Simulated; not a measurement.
# Single-point calculation, with input and output: Ac3Se4

The run: single-point calculation of Ac3Se4 (slab, 7 atoms in the cell). Method and program: DFT, PBE, plane waves, PAW, no spin polarisation.

Figures and captions count atoms from 1; the log counts them from 0 in places.

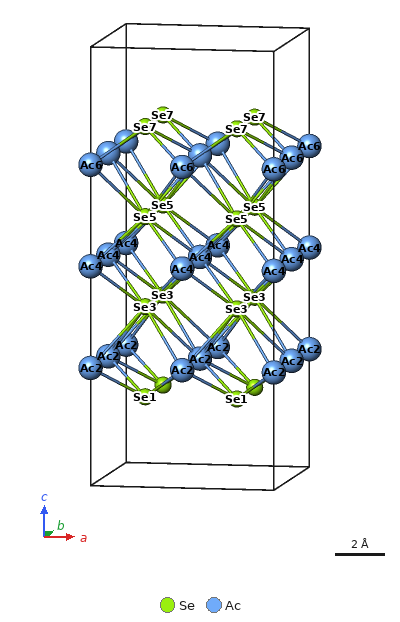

Figure 1. The structure as given in the input (ball-and-stick view of the 2 × 2 repeat of the cell, with the vacuum cut short, seen slightly off an axis; atoms are numbered from 1 in the order of the input).

## Input file
```yaml
crystal:
  lattice:
    - [3.8462791477, 0.0, 0.0]
    - [0.0, 3.8462791477, 0.0]
    - [0.0, 0.0, 26.5388374431]
  atoms:
    - { symbol: Se, position: [0.5, 0.5, 0.288541754] }
    - { symbol: Ac, position: [0.0, 0.0, 0.3410199953] }
    - { symbol: Se, position: [0.5, 0.5, 0.4295139413] }
    - { symbol: Ac, position: [0.0, 0.0, 0.4999999944] }
    - { symbol: Se, position: [0.5, 0.5, 0.5704860282] }
    - { symbol: Ac, position: [0.0, 0.0, 0.658979997] }
    - { symbol: Se, position: [0.5, 0.5, 0.7114582898] }
basis:
  ecutwfc: 600
  ecutrho_ratio: 4
kpoints:
  mp_grid: { grid: [9, 9, 1] }
hamiltonian:
  xc: pbe
scf:
  occupations: { method: gaussian, width: 0.1 }
  algorithm: density_mixing
output:
  forces: true
  eigenvalues: true
efield:
  axis: 3
  dipole_correction: true
  ramp_width: 0.04
```

Command:
```bash
dft run input.yaml --threads 2 --pin off --max-ram 4096MiB --backend cpu --events-out ev --progress --plain --runs-dir out
```

## What the program printed
```
Warning: basis.ecutrho_ratio = 4 (ecutrho = 2400 eV) is below the records' recommended 2950 eV
Engine: dft, aarch64-unknown-linux-gnu
Pseudopotentials: kind: paw
Pseudopotential: Se, paw, valence charge 16, recommended cutoff 420 eV (normal), Se.paw
Pseudopotential: Ac, paw, valence charge 21, recommended cutoff 590 eV (normal), Ac.paw
Functional definition: PBE
  parameter kappa = 0.804
  parameter beta = 0.06672455060314922
  exchange = pbe_x(kappa = kappa, mu = beta*pi^2/3)
  correlation = pbe_c(beta = beta)
Crystal: 7 atoms, lattice volume = 392.612 Å³
Basis set: ecut = 600 eV, 13123 PW (Γ), exchange–correlation on 64×64×432 points (8 copies of the dense FFT grid, shifted against one another)
Bands: 77, of which v1, the nominal top of the filled ones, is band 64 counted from 1 (63 counted from 0)
Symmetry: 8 space group operations
k-points: 15 of 81
Non-local potential: Se, projectors of the file, l = 0: 2, l = 1: 2, l = 2: 3, l = 3: 1
Non-local potential: Ac, projectors of the file, l = 0: 3, l = 1: 3, l = 2: 3, l = 3: 3
PAW form: soft (Blöchl's): semilocal exchange-correlation on the pseudo side does not see the compensation charge
PAW one-centre angular grid: Se, 590 points (default); XC on 64 Gauss nodes
PAW one-centre angular grid: Ac, 590 points (default); XC on 64 Gauss nodes
Initial density: superposition of atomic densities (neutral atoms: chi_scale 0, normalization atom)
Initial wavefunctions: pseudopotential atomic-orbital guess
Functional: x = pbe(κ = 0.804, μ = 0.2195149727645171), c = pbe(β = 0.06672455060314922)
SCF iter   1: F=—  HF=-69993.258467 eV  |F-HF|=—  |Δ(HF+E_count)|=         —  Δρ=2.16e-2  dr2=4.62e0  ethr=3.10e-3  p=-0.000 e·Å  D=-1.13e-9 V/Å  ΔV_dip=0.00 eV  dr2_dipole=7.55e-8  V_vac-E_F(+/−)=5.60/5.60 eV  ⟨swp⟩=12.7  Hψ=5756  notcnv=0
efield: sawtooth ramp at fractional position 0.9800 (placed from the atoms, in the widest stretch of the axis that holds none; the zero of the levels goes with the place), width 0.0400; the density the first Hamiltonian is built on has a dipole p = -0.000 e·Å; the dipole correction subtracts the counter field D = -1.13e-9 V/Å, which shifts the + side's vacuum level by +0.00 eV against the − side's; the planar-averaged density in the ramp window peaks in size at 9.5e-5 e/Å³
preconditioner: auto → LDOS  [insulator: Δε(μ)=0.116 eV  Ē_g=11.819 eV  σ=0.100 eV  W_gap=0.58  n_scr=70 (ndim 8)  ℏωp=13.4 eV  f_vac=0.461  D(μ)=1.77/eV (n_scr^D=6)  ε∞_Penn≈2.3  β→1.0]
SCF iter   2: F=—  HF=-69993.183043 eV  |F-HF|=—  |Δ(HF+E_count)|=   7.54e-2  Δρ=2.34e-2  dr2=4.54e0  ethr=3.10e-3  p=0.000 e·Å  D=5.39e-5 V/Å  ΔV_dip=-0.00 eV  dr2_dipole=1.10e-6  V_vac-E_F(+/−)=4.66/4.66 eV  ⟨swp⟩=4.9  Hψ=2322  notcnv=0  defer=101
SCF iter   3: F=—  HF=-69991.999635 eV  |F-HF|=—  |Δ(HF+E_count)|=    1.18e0  Δρ=3.85e-3  dr2=3.40e-1  ethr=3.10e-3  p=-0.000 e·Å  D=-2.79e-5 V/Å  ΔV_dip=0.00 eV  dr2_dipole=7.50e-10  V_vac-E_F(+/−)=4.57/4.57 eV  ⟨swp⟩=4.4  Hψ=2217  notcnv=0  defer=107
SCF iter   4: F=—  HF=-69991.961769 eV  |F-HF|=—  |Δ(HF+E_count)|=   3.79e-2  Δρ=1.98e-3  dr2=5.32e-2  ethr=2.68e-4  p=-0.000 e·Å  D=-1.23e-5 V/Å  ΔV_dip=0.00 eV  dr2_dipole=3.75e-8  V_vac-E_F(+/−)=5.10/5.10 eV  ⟨swp⟩=2.6  Hψ=1513  notcnv=0  defer=111
SCF iter   5: F=—  HF=-69991.952200 eV  |F-HF|=—  |Δ(HF+E_count)|=   9.57e-3  Δρ=5.90e-4  dr2=1.95e-3  ethr=4.19e-5  p=0.000 e·Å  D=2.55e-6 V/Å  ΔV_dip=-0.00 eV  dr2_dipole=3.14e-9  V_vac-E_F(+/−)=4.88/4.88 eV  ⟨swp⟩=2.1  Hψ=1425  notcnv=0  defer=107
SCF iter   6: F=—  HF=-69991.952899 eV  |F-HF|=—  |Δ(HF+E_count)|=   6.99e-4  Δρ=2.84e-4  dr2=5.48e-4  ethr=1.54e-6  p=-0.000 e·Å  D=-4.36e-6 V/Å  ΔV_dip=0.00 eV  dr2_dipole=1.27e-9  V_vac-E_F(+/−)=4.89/4.89 eV  ⟨swp⟩=2.6  Hψ=1447  notcnv=0  defer=107
SCF iter   7: F=—  HF=-69991.953163 eV  |F-HF|=—  |Δ(HF+E_count)|=   2.65e-4  Δρ=1.02e-4  dr2=7.27e-5  ethr=4.32e-7  p=0.000 e·Å  D=1.65e-5 V/Å  ΔV_dip=-0.00 eV  dr2_dipole=1.59e-8  V_vac-E_F(+/−)=4.88/4.88 eV  ⟨swp⟩=2.0  Hψ=1400  notcnv=0  defer=107
SCF iter   8: F=—  HF=-69991.953460 eV  |F-HF|=—  |Δ(HF+E_count)|=   2.96e-4  Δρ=3.39e-5  dr2=1.77e-5  ethr=5.72e-8  p=-0.000 e·Å  D=-8.12e-6 V/Å  ΔV_dip=0.00 eV  dr2_dipole=2.87e-9  V_vac-E_F(+/−)=4.88/4.88 eV  ⟨swp⟩=2.5  Hψ=1802  notcnv=0  defer=107
SCF iter   9: F=—  HF=-69991.953460 eV  |F-HF|=—  |Δ(HF+E_count)|=   4.76e-7  Δρ=1.49e-5  dr2=1.57e-6  ethr=1.40e-8  p=0.000 e·Å  D=1.33e-5 V/Å  ΔV_dip=-0.00 eV  dr2_dipole=8.15e-9  V_vac-E_F(+/−)=4.88/4.88 eV  ⟨swp⟩=2.0  Hψ=1295  notcnv=0  defer=107
SCF iter  10: F=—  HF=-69991.953461 eV  |F-HF|=—  |Δ(HF+E_count)|=   8.01e-7  Δρ=4.94e-6  dr2=1.41e-7  ethr=1.24e-9  p=-0.000 e·Å  D=-1.73e-5 V/Å  ΔV_dip=0.00 eV  dr2_dipole=1.35e-8  V_vac-E_F(+/−)=4.88/4.88 eV  ⟨swp⟩=2.5  Hψ=1654  notcnv=0  defer=107
SCF iter  11: F=-69991.953461 eV  HF=-69991.953461 eV  |F-HF|=4.47e-8  |Δ(HF+E_count)|=   1.09e-7  Δρ=2.30e-6  dr2=3.96e-8  ethr=7.87e-11  p=0.000 e·Å  D=1.05e-5 V/Å  ΔV_dip=-0.00 eV  dr2_dipole=4.77e-9  V_vac-E_F(+/−)=4.88/4.88 eV  ⟨swp⟩=21.9  Hψ=7179  notcnv=0
WARN: efield: at this solve's end the planar-averaged density reaches 9.56e-5 e/Å³ inside the ramp window [0.9423, 0.0577] (bound 1e-5 e/Å³), and -9.56e-5 e/Å³ on another of its planes; by the running means of the window's planes the mean density over a ramp is at most 1.11e-5 e/Å³, which is held to the bound (the quickstart, § The vacuum guard, A window that rings); the window's nearer edge stands 6.13 Å from this solve's nearest atom along the axis. Its work functions, free energy, forces, stress, dipole, levels and responses can be off, and this figure does not tell by how much. A short vacuum, a low `basis.ecutwfc` or `basis.ecutrho_ratio` and negative occupations (`scf.occupations.method`) can put density there. See the manual's quickstart, § The vacuum guard
SCF 1 converged in 11 iterations: F = -69991.953461 eV  dr2 = 3.96e-8
  greatest PAW one-centre occupation: 1.000 electrons in one spin orbital (limit 2), on the Se atom at site 6 (counted from 0), in its partial waves of l = 2
```

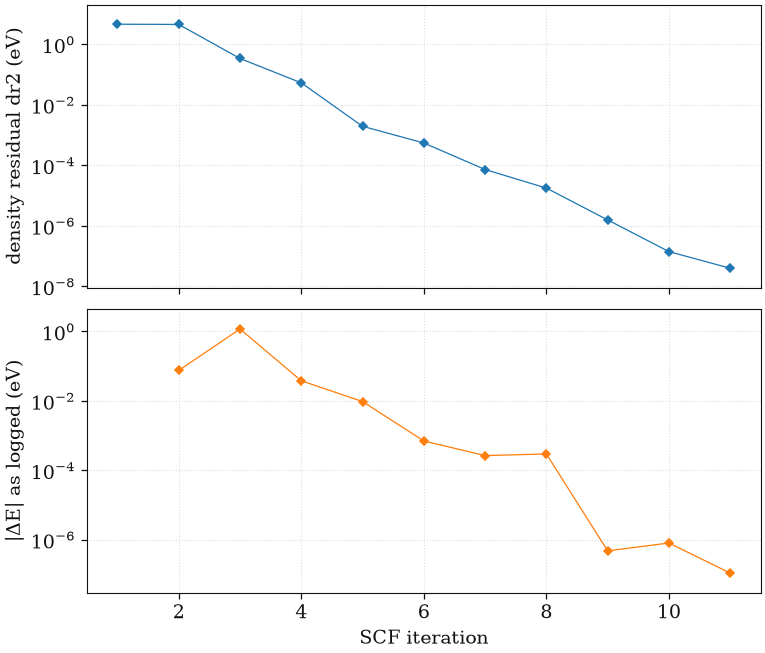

Figure 2. Convergence of the self-consistent field: density residual dr2 and size of the energy change against the SCF iteration. The residual falls at every step.

```
SCF converged after 11 iterations
Free energy (F): -69991.953461 eV
Harris-Foulkes:  -69991.953461 eV  (|F-HF|=4.47e-8)
Internal energy: -69991.938745 eV  (E = F + TS)
E sigma→0 (E₀):  -69991.946103 eV
Entropy (-TS):   -0.014716 eV (-2.102 meV/atom)
Fermi energy:    4.446065 eV
Dipole field:    D = -0.000056 V/Å  (p = -0.000121 e·Å, saw-weighted, corrected)
Work function:   Φ+ = 4.8802 eV   Φ− = 4.8788 eV
Levels:          The Fermi level and band energies are counted from a zero that moves with the ramp; work functions are not
Vacuum region:   at the solve's end the planar-averaged density reaches 9.56e-5 e/Å³ inside the ramp window [0.9423, 0.0577] (bound 1e-5 e/Å³), and -9.56e-5 e/Å³ on another of its planes; by the running means of the window's planes the mean density over a ramp is at most 1.11e-5 e/Å³, which is held to the bound (the quickstart, § The vacuum guard, A window that rings)
--- Per-component energies (eV) ---
  E_band       = -4251.291045
  E_kinetic    = 1671.458658
  E_local      = -126167.203636  (includes V_loc(G=0)·N_el)
  E_nonlocal   = -491.939750
  E_hartree    = 61118.759927
  E_xc         = -2276.098598
  E_vxc        = -1067.602406  (∫ρ·V_xc dr)
  E_paw        = -42597.554326  (= ΣΔE_a)
  E_vpaw       = -433.631595  (= ΣTr[D̂ρ^β])
  E_aug_tail   = 0.117474  (compensation charges beyond the density's cutoff)
  E_efield     = 0.000000  (sawtooth field / dipole correction)
  E_vefield    = 0.000000  (∫n·V_field dr)
  E_ewald      = 38750.521505
  E_smearing   = -0.014716  (= −TS)
  E_closure    = -0.000000  (closes the sum)
  Σ components = -69991.953461   (vs F -69991.953461, Δ=0.00e0)
--- Forces (eV/Å), atoms counted from 1 ---
  atom   1  Se     0.00000000     0.00000000     0.00222521
  atom   2  Ac    -0.00000000     0.00000000     0.00294787
  atom   3  Se     0.00000000     0.00000000     0.00734560
  atom   4  Ac     0.00000000     0.00000000    -0.00000060
  atom   5  Se     0.00000000     0.00000000    -0.00734729
  atom   6  Ac     0.00000000     0.00000000    -0.00298335
  atom   7  Se     0.00000000     0.00000000    -0.00209052
  max |Σ_I F_I| component: 9.69e-5 eV/Å
--- Band table (eV; the first three rows and the last of 15) ---
  k-point 0: bands = ["-70.6468", "-70.6379", "-70.6379", "-70.6189", "-70.6054", "-70.4218", "-70.4218", "-70.4027", "-70.4027", "-70.4027", "-70.4027", "-70.3735", "-70.3734", "-70.3687", "-70.3687", "-43.4159", "-43.4158", "-43.4158", "-43.4158", "-43.4157", "-43.4157", "-43.4136", "-43.4132", "-43.4132", "-43.4131", "-42.6481", "-42.6479", "-42.6420", "-42.6418", "-42.6363", "-42.6363", "-42.6361", "-42.6361", "-42.6322", "-42.6320", "-31.4498", "-31.2533", "-31.2531", "-11.9003", "-11.5012", "-11.3022", "-10.7805", "-10.7805", "-10.6300", "-10.6300", "-10.6272", "-10.6272", "-9.1377", "-8.4246", "-7.8246", "-7.6939", "-0.6680", "0.4355", "1.3057", "1.9571", "1.9571", "2.3342", "2.3343", "2.3343", "2.8929", "2.8929", "2.9157", "2.9157", "3.3968", "3.6727", "3.8392", "4.7103", "5.8757", "6.2752", "6.9181", "7.2317", "7.6832", "8.0385", "8.1103", "8.1942", "8.1942", "8.4071"]
  k-point 1: bands = ["-70.6468", "-70.6379", "-70.6379", "-70.6189", "-70.6054", "-70.4218", "-70.4218", "-70.4027", "-70.4027", "-70.4027", "-70.4027", "-70.3734", "-70.3734", "-70.3687", "-70.3687", "-43.4159", "-43.4158", "-43.4158", "-43.4158", "-43.4157", "-43.4157", "-43.4136", "-43.4132", "-43.4131", "-43.4131", "-42.6481", "-42.6479", "-42.6419", "-42.6417", "-42.6363", "-42.6363", "-42.6361", "-42.6361", "-42.6322", "-42.6320", "-31.4439", "-31.2471", "-31.2469", "-11.8497", "-11.4749", "-11.2962", "-11.0026", "-10.8186", "-10.8185", "-10.7664", "-10.6140", "-10.6114", "-8.9412", "-8.3523", "-7.7408", "-7.6778", "-0.5387", "0.4874", "1.3988", "1.7045", "1.7730", "2.0203", "2.2670", "2.3184", "2.4400", "2.5936", "2.8127", "2.8214", "3.7782", "4.0787", "4.1562", "5.0474", "6.2775", "6.3136", "7.1661", "7.2338", "7.2813", "7.8051", "8.0089", "8.0091", "8.0874", "8.2068"]
  k-point 2: bands = ["-70.6467", "-70.6380", "-70.6379", "-70.6189", "-70.6052", "-70.4218", "-70.4218", "-70.4027", "-70.4027", "-70.4027", "-70.4027", "-70.3733", "-70.3733", "-70.3687", "-70.3687", "-43.4159", "-43.4159", "-43.4158", "-43.4158", "-43.4157", "-43.4157", "-43.4136", "-43.4132", "-43.4130", "-43.4129", "-42.6481", "-42.6479", "-42.6418", "-42.6416", "-42.6364", "-42.6363", "-42.6362", "-42.6361", "-42.6321", "-42.6319", "-31.4289", "-31.2315", "-31.2314", "-11.7128", "-11.4729", "-11.4611", "-11.4261", "-11.1349", "-11.0605", "-10.7302", "-10.5728", "-10.5707", "-8.5890", "-8.3315", "-7.5714", "-7.5711", "-0.2322", "0.4487", "0.6155", "1.3414", "1.7336", "1.8930", "1.9420", "2.1847", "2.2400", "2.4169", "2.6120", "2.6123", "4.3236", "4.8125", "4.8693", "5.5927", "6.3835", "6.4783", "6.8591", "7.2747", "7.3090", "7.4156", "7.6791", "7.8205", "8.0390", "8.1491"]
  k-point 14: bands = ["-70.6465", "-70.6380", "-70.6380", "-70.6191", "-70.6046", "-70.4216", "-70.4215", "-70.4028", "-70.4028", "-70.4027", "-70.4027", "-70.3727", "-70.3726", "-70.3689", "-70.3688", "-43.4161", "-43.4161", "-43.4159", "-43.4159", "-43.4158", "-43.4158", "-43.4133", "-43.4130", "-43.4124", "-43.4124", "-42.6484", "-42.6482", "-42.6412", "-42.6410", "-42.6364", "-42.6364", "-42.6362", "-42.6362", "-42.6319", "-42.6317", "-31.3532", "-31.1534", "-31.1533", "-11.6488", "-11.6204", "-11.5155", "-11.5036", "-11.4830", "-11.4746", "-11.2192", "-10.9297", "-10.8494", "-8.5460", "-8.3308", "-7.8616", "-7.8482", "-0.3515", "-0.2646", "-0.2196", "0.4008", "0.4909", "0.7784", "1.3191", "1.3291", "1.5015", "1.5167", "2.2440", "2.9468", "4.5096", "5.8437", "6.8159", "6.9534", "6.9817", "7.5875", "7.6642", "8.2352", "8.2447", "8.2962", "8.3519", "8.4252", "8.4885", "8.6449"]
```

## Key numbers

- outcome: converged
- electrons treated: 127
- free energy: −69991.9535 eV
- Fermi energy: 4.446 eV
- gap on the k-point mesh: none (metallic)
- largest force (length of the vector): 0.007 eV/Å
- hardware: 2 threads of Arm Neoverse N1, 16 GiB of memory available, shared host
- wall time: 86 s (CPU time 2.9 min)
- peak memory: 1.5 GiB

## Remarks

Settings noted for this run: scf.algorithm set to density_mixing; basis.ecutrho_ratio set to 4 (from 5). These settings are looser than, or depart from, a standard set-up, so the numbers are not reference values for this system. The program warns: the cutoff is below the recommended one; the density in the vacuum is higher than it should be, so vacuum levels may be off. Spin–orbit coupling is left out, which matters for Ac.
